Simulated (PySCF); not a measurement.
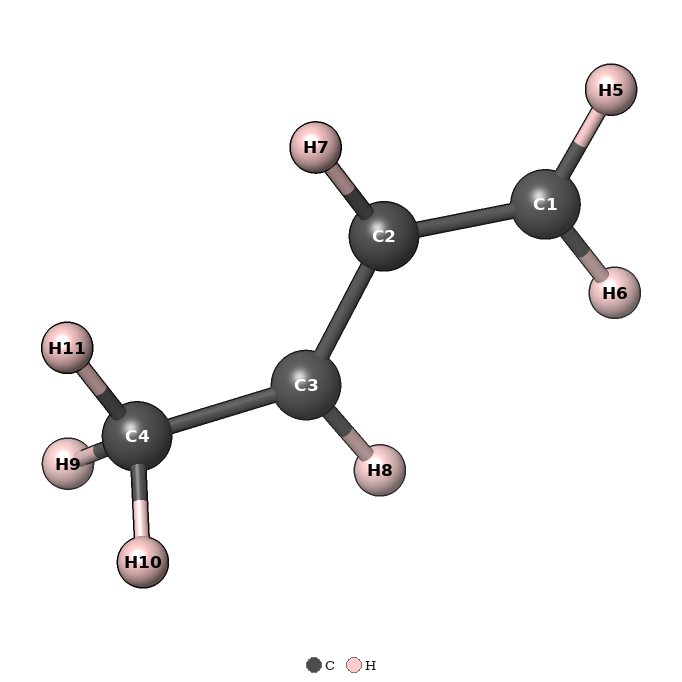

The species has charge +1 and is a spin singlet. The geometry was computed by an optimisation with PBE0-D3(BJ)/def2-SVP. No frequency run is at hand to confirm it as a minimum.

What are the angles C2–C1–H5, C2–C1–H6, C1–C2–C3, C1–C2–H7, C3–C2–H7, C2–C3–C4, C2–C3–H8, C4–C3–H8, C3–C4–H9, C3–C4–H11?

```json
{"angle": "C2–C1–H5", "degrees": "121.5"}
{"angle": "C2–C1–H6", "degrees": "121.3"}
{"angle": "C1–C2–C3", "degrees": "119.2"}
{"angle": "C1–C2–H7", "degrees": "120.9"}
{"angle": "C3–C2–H7", "degrees": "119.9"}
{"angle": "C2–C3–C4", "degrees": "125.7"}
{"angle": "C2–C3–H8", "degrees": "117.2"}
{"angle": "C4–C3–H8", "degrees": "117.1"}
{"angle": "C3–C4–H9", "degrees": "108.7"}
{"angle": "C3–C4–H11", "degrees": "115.0"}
```

Timing: the PBE0-D3(BJ)/def2-SVP geometry optimisation behind this (11 atoms in its input) took 18 s of wall time on one thread of AMD EPYC 7B13, with a peak memory of 0.38 GiB. The host was shared, so the time is rough.
